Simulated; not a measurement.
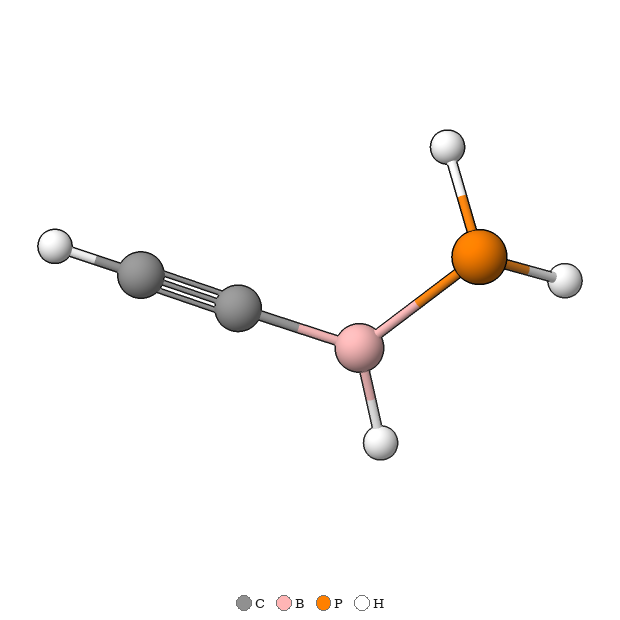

Starting geometry of the run.

Input:

```yaml
crystal:
  periodic: [false, false, false]
  atoms:
    - {symbol: C, position_ang: [0.217178, 1.344164, -1.815074]}
    - {symbol: C, position_ang: [0.130338, 0.897368, -0.694917]}
    - {symbol: B, position_ang: [0.008701, 0.324430, 0.688524]}
    - {symbol: P, position_ang: [0.395239, -1.480110, 1.025583]}
    - {symbol: H, position_ang: [0.293193, 1.745913, -2.799203]}
    - {symbol: H, position_ang: [-0.200604, 1.040317, 1.621334]}
    - {symbol: H, position_ang: [-0.179071, -2.133769, -0.086212]}
    - {symbol: H, position_ang: [-0.572775, -1.795514, 2.004066]}
basis:
  gaussian: {orbitals: def2-SVP}
hamiltonian: {xc: {name: r2SCAN}}
md: {timestep: 1 fs, n_steps: 20, ensemble: nvt_nose_hoover, temperature: 300, initial_velocities: maxwell_boltzmann, seed: 151}
```

Command:

```sh
dft run in.yaml --threads 2 --pin off --events-out ev --progress --plain --max-ram 4352MiB
```

Output (its end):

```
mean field -12094.46638139 eV, -444.4634415925 hartree, gradient 1.0e-5 eV, S^2 0.000000; 1 other end points of the search recorded, 0 dependent functions left out
the calculation of the forces begins
reference -12094.46639080 eV, -444.4634419383 hartree; 18, 18 occupied and 62, 62 virtual orbitals, 909 factors
md step    20: t =    20.00 fs  T =   236.4 K  F+E_penalty+E_count = -12094.46638139 eV  E_kin = 0.183355 eV  conserved = -12094.28514770 eV  (29 SCF iters)
Total energy: -12094.46639080 eV, -444.4634419383 hartree
Atom 0 at     0.220978     1.298165    -1.848625 Å, force     0.114375     0.906480    -1.249961 eV/Å
Atom 1 at     0.116885     0.940474    -0.686822 Å, force     0.014528    -0.596174     1.360971 eV/Å
Atom 2 at     0.016327     0.356869     0.731996 Å, force    -0.170638    -0.007036    -0.149283 eV/Å
Atom 3 at     0.396349    -1.489627     1.022432 Å, force    -0.350410     0.087409    -0.252436 eV/Å
Atom 4 at     0.311644     1.786958    -2.831231 Å, force    -0.091790    -0.558515     0.751943 eV/Å
Atom 5 at    -0.214168     1.019597     1.740384 Å, force     0.120437    -0.085153    -0.514410 eV/Å
Atom 6 at    -0.128792    -2.070083    -0.180098 Å, force     0.114222     0.043084     0.275369 eV/Å
Atom 7 at    -0.628808    -1.900517     1.944886 Å, force     0.249275     0.209904    -0.222193 eV/Å
Dipole moment:    -0.132425    -0.007870    -0.173231 e Å
```

Self-consistency was reached.

The run behind this (8 atoms in its input) took 40 s of wall time on 2 threads of Arm Neoverse V1. The host was shared with other jobs. The program was a development build.
